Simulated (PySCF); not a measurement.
C6H14Cl2O2Ti (Ti(OiPr)2Cl2)

Input file:

```
{"job": {"kind": "uv", "xc": "wB97X-D", "basis": "def2-SVPD", "ip": false, "nstates": 15}, "charge": 0, "multiplicity": 1}
Ti    -1.321705    -0.236034    -0.822215
O     -1.096981     0.892279     0.474278
C     -0.950169     1.274107     1.822814
C     -0.222524     0.178268     2.579691
C     -2.324578     1.580625     2.389211
H     -0.338092     2.194571     1.824178
H     -0.815414    -0.749811     2.558536
H     -0.065026     0.468657     3.628819
H      0.757829    -0.025293     2.124786
H     -2.811917     2.375825     1.807115
H     -2.958187     0.681587     2.343123
H     -2.250504     1.909188     3.436455
O      0.128966    -1.132544    -1.131485
C      1.467554    -1.254889    -1.554368
C      2.244736    -0.017190    -1.145205
C      1.477075    -1.500568    -3.052121
H      1.881238    -2.137501    -1.033115
H      1.832373     0.872084    -1.647768
H      3.304288    -0.114823    -1.423841
H      2.185068     0.138584    -0.058162
H      0.894301    -2.400000    -3.297063
H      1.023784    -0.644847    -3.575711
H      2.504975    -1.638332    -3.418829
Cl    -1.750895     0.891399    -2.675401
Cl    -2.906133    -1.641604    -0.183113
```

Run with:

```sh
OMP_NUM_THREADS=2 python probes_run.py task.json out
```

Geometry: PBE0-D3(BJ)/def2-SVP.

Level of theory: wB97X-D/def2-SVPD, SCF density, gas phase in PySCF.

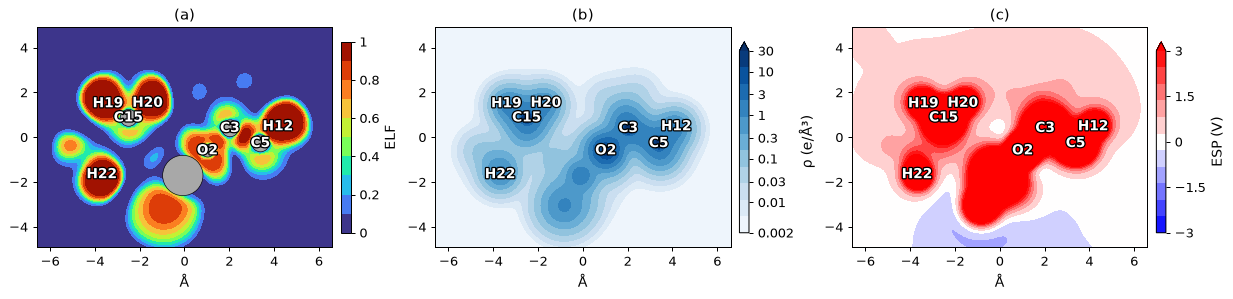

Figure 1. (a) ELF; (b) total electron density; (c) molecular electrostatic potential on the plane of atoms O2, C3 and C5. Grey discs cover the atomic cores in the ELF map.

What do the fields say about this system?

Answer.
- The section cuts through O, C and H sites.
- C–O (1.41 Å): ρ at the midpoint is about 2 e/Å³, with its minimum of 1.6 e/Å³ about 0.5 Å from C; the ELF peaks at about 0.90 between the atoms: a shared but strongly polarised pair.
- C–C (1.52 Å): ρ at the midpoint is about 1.7 e/Å³; the ELF peaks at about 0.95 between the atoms; a covalent bond.
- C–H (1.10 Å): ρ is about 1.9 e/Å³ halfway; the ELF climbs to about 1 towards the hydrogen, as it does in any bond to H: a covalent bond by its length.
- In this plane, outside the dense part of the molecule, the potential is most negative (−0.9 V) near Cl24, which lies off the plane.

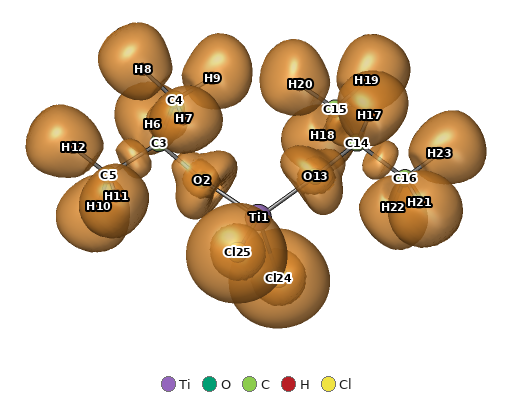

Figure 2. Isosurface of the ELF at 0.75 (orange), seen at a tilt. Only the valence region is drawn (cores and ρ < 0.01 e/Å³ removed).

Describe the localisation domains.

Answer. The surface consists of four regions between bonded C–C atoms (shared pairs), 14 regions around hydrogen nuclei, two regions on O in which the atom's valence shell and bonds are merged and two regions wrapped around Cl (the valence shell of each).

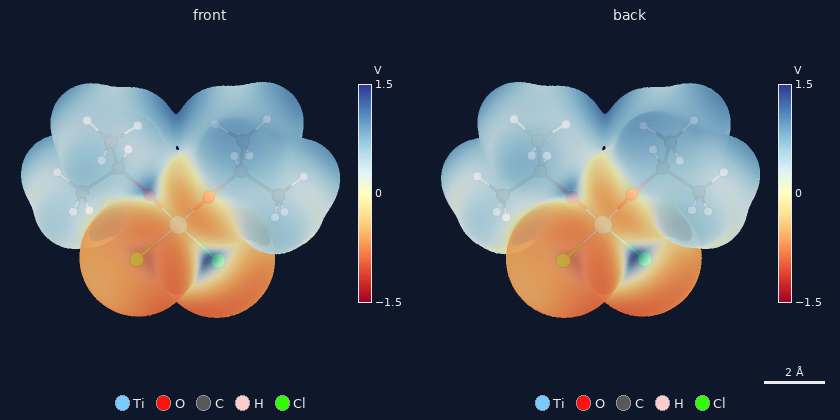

Figure 3. The molecular electrostatic potential painted on the density surface at 0.002 e/bohr³, seen from the front and from behind; the colour scale runs from red (negative) to blue (positive).

Describe the electrostatic potential map.

Answer. The most negative region (about −0.9 V, or −21 kcal/mol for a unit charge) lies over Cl24 and Cl25, the most positive (about +1.1 V, or +25 kcal/mol for a unit charge) over Ti1, H9 and H20.

Cost: the TDDFT wB97X-D/def2-SVPD run behind this (25 atoms in its input) took 2.1 min of wall time on 2 threads of Intel Xeon 6975P-C, with a peak memory of 3.1 GiB. The host was shared with other jobs.
